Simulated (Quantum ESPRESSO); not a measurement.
## Run report: KH, relaxation of cell and atoms

- system: KH (2 atoms in the cell)
- method: Kohn-Sham DFT of a periodic cell, RPBE with D2, SSSP 1.3 efficiency PBE, no spin polarisation (Quantum ESPRESSO 7.5)

The structure was built on a prototype by a generator; it need not be a known phase. The run did not end well.

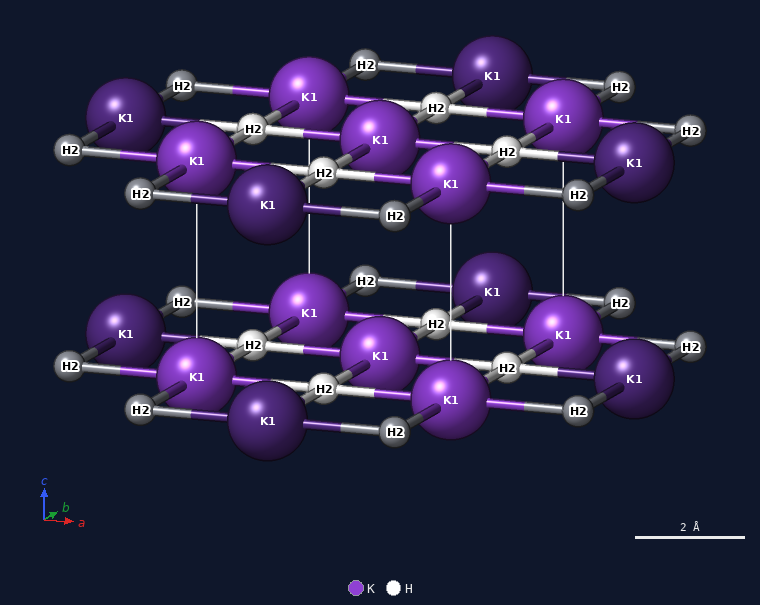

The structure as given in the input (ball-and-stick view of the cell 2 times as large as that of the calculation, set on its symmetry axes, seen slightly off an axis; neighbours outside the cell are drawn fainter; atoms are numbered from 1 in the order of the input). An atom can appear more than once, as a periodic image.

## Input file
```python
import numpy as np
from ase.calculators.espresso import Espresso, EspressoProfile
from ase.io import read

atoms = read('KH.cif')

input_data = {
    'control': {'calculation': 'scf', 'prefix': 'pwscf', 'outdir': './tmp', 'tprnfor': True, 'tstress': True, 'disk_io': 'low'},
    'system': {'ecutwfc': 60.0, 'ecutrho': 480.0, 'nbnd': 10, 'input_dft': 'rpbe', 'occupations': 'smearing', 'smearing': 'gaussian', 'degauss': 0.00367493, 'vdw_corr': 'grimme-d2'},
    'electrons': {'conv_thr': 4e-10, 'electron_maxstep': 120, 'mixing_beta': 0.5},
}
pseudopotentials = {'K': 'K.pbe-spn-kjpaw_psl.1.0.0.UPF', 'H': 'H.pbe-rrkjus_psl.1.0.0.UPF'}
profile = EspressoProfile(command='pw.x', pseudo_dir='pseudo')
dft = Espresso(profile=profile, input_data=input_data, pseudopotentials=pseudopotentials, kpts=(5, 5, 5), koffset=(0, 0, 0))
atoms.calc = dft

from ase.optimize import FIRE
from ase.filters import FrechetCellFilter
done = FIRE(FrechetCellFilter(atoms), trajectory='opt.traj').run(fmax=0.02, steps=30)
print('converged', done)
print('cell (A)', np.round(atoms.cell.cellpar(), 5))
print(f'energy {atoms.get_potential_energy():.8f} eV')
print('forces (eV/A)')
print(np.round(atoms.get_forces(), 6))
print('stress (eV/A^3, Voigt)')
print(np.round(atoms.get_stress(), 8))
print(f'Fermi level {dft.get_fermi_level():.4f} eV')
```

## File KH.cif
```
data_KH
_cell_length_a 3.78771784
_cell_length_b 3.78771784
_cell_length_c 4.08614133
_cell_angle_alpha 90.00000000
_cell_angle_beta 90.00000000
_cell_angle_gamma 96.76419810
_space_group_name_H-M_alt 'P1'
_space_group_name_Hall 'P 1'
_space_group_IT_number 1
loop_
_space_group_symop_operation_xyz
'x,y,z'
loop_
_atom_site_label
_atom_site_type_symbol
_atom_site_symmetry_multiplicity
_atom_site_Wyckoff_symbol
_atom_site_fract_x
_atom_site_fract_y
_atom_site_fract_z
_atom_site_occupancy
K1 K 1 a 0.0000000000 0.0000000000 0.0000000000 1
H1 H 1 a 0.5000000000 0.5000000000 0.0000000000 1
```

Command:
```bash
OMP_NUM_THREADS=1 python run.py
```

## The program's output
```
Step          Energy          fmax
FIRE:    0    -1558.119407        0.401536
FIRE:    1    -1558.122623        0.383856
FIRE:    2    -1558.128562        0.350262
FIRE:    3    -1558.136360        0.304233
FIRE:    4    -1558.144960        0.250537
FIRE:    5    -1558.153366        0.198476
FIRE:    6    -1558.160790        0.152833
FIRE:    7    -1558.166771        0.143822
FIRE:    8    -1558.171451        0.135564
FIRE:    9    -1558.174268        0.124261
FIRE:   10    -1558.174976        0.110179
FIRE:   11    -1558.175116        0.109914
FIRE:   12    -1558.175393        0.109470
FIRE:   13    -1558.175796        0.108788
FIRE:   14    -1558.176309        0.107897
FIRE:   15    -1558.176922        0.106711
FIRE:   16    -1558.177610        0.105428
FIRE:   17    -1558.178350        0.103819
FIRE:   18    -1558.179206        0.101844
FIRE:   19    -1558.180168        0.099395
FIRE:   20    -1558.181206        0.096363
FIRE:   21    -1558.182284        0.092698
FIRE:   22    -1558.183371        0.088321
FIRE:   23    -1558.184457        0.083115
FIRE:   24    -1558.185592        0.077359
FIRE:   25    -1558.186864        0.071025
FIRE:   26    -1558.188387        0.064247
FIRE:   27    -1558.190206        0.056904
FIRE:   28    -1558.192218        0.049377
FIRE:   29    -1558.194151        0.041400
FIRE:   30    -1558.195715        0.032751
converged False
cell (A) [ 3.80467  3.80466  4.89897 90.      90.      89.73632]
energy -1558.19571452 eV
forces (eV/A)
[[0. 0. 0.]
 [0. 0. 0.]]
stress (eV/A^3, Voigt)
[ 0.00022678  0.00031493 -0.00092367 -0.         -0.          0.00037461]
Fermi level 2.0954 eV
```

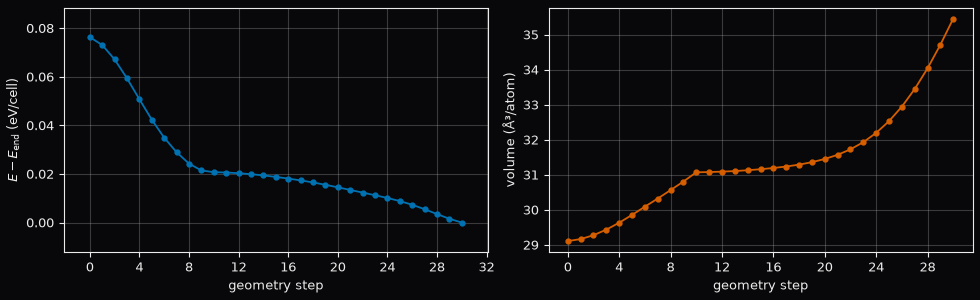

Progress of the relaxation, step by step (steps are counted from 0).

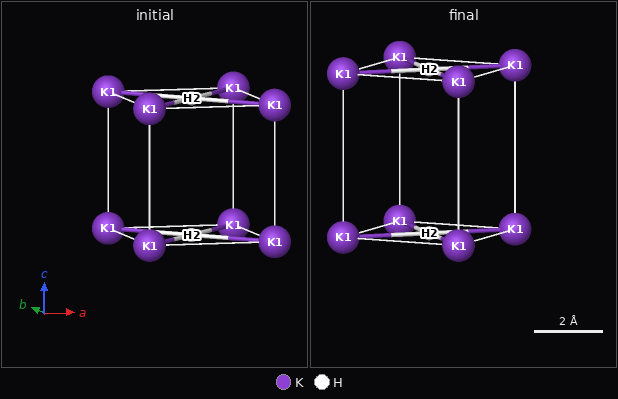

Before (left) and after (right) the relaxation, at one scale (ball-and-stick view of the cell of the calculation, seen slightly off an axis). The relaxation stopped without meeting its thresholds, so the last structure isn't shown to be converged. No atom moves by more than 0.005 Å relative to the cell. The drawn cell changes as follows: a = b 3.788 → 3.805 Å (+0.4 %), c 4.086 → 4.899 Å (+19.9 %), γ 96.8° → 89.7°; the volume changes by +21.8 %. Among the contacts that change: K1–H2 2.516 → 2.696 Å. The space group stays Cmmm (No. 65). Over 30 geometry steps the energy falls by 76.3 meV per cell of the calculation. All forces vanish by symmetry, so only the cell relaxes. (Atoms are counted from 1 in the order of the input.)

## Outcome

```json
{"quantity": "outcome", "value": "not converged"}
{"quantity": "space group (tolerance 0.01 Å)", "value": "Cmmm (65)"}
{"quantity": "electrons treated", "value": "10"}
{"quantity": "free energy", "value": "−1558.1959 eV"}
{"quantity": "Fermi energy", "value": "2.095 eV"}
{"quantity": "gap on the k-point mesh", "value": "2.86 eV"}
{"quantity": "pressure", "value": "0.02 GPa"}
{"quantity": "final volume", "value": "70.91 Å³"}
{"quantity": "largest force (length of the vector) at the end", "value": "under 0.001 eV/Å"}
{"quantity": "final cell", "value": "a = 3.805 Å, b = 3.805 Å, c = 4.899 Å, α = 90.00°, β = 90.00°, γ = 89.74°"}
{"quantity": "hardware", "value": "1 thread of AMD EPYC (Zen 3), 16 GiB of memory available, shared host"}
{"quantity": "wall time", "value": "14 min"}
{"quantity": "peak memory", "value": "0.36 GiB"}
```

The run did not converge. Its last values are not results. Further notes kept with the run: potentials made for another functional; D2 scale of PBE kept for another functional. Points of doubt noted for this run: d2 scale of pbe kept for another functional; potentials made for another functional.
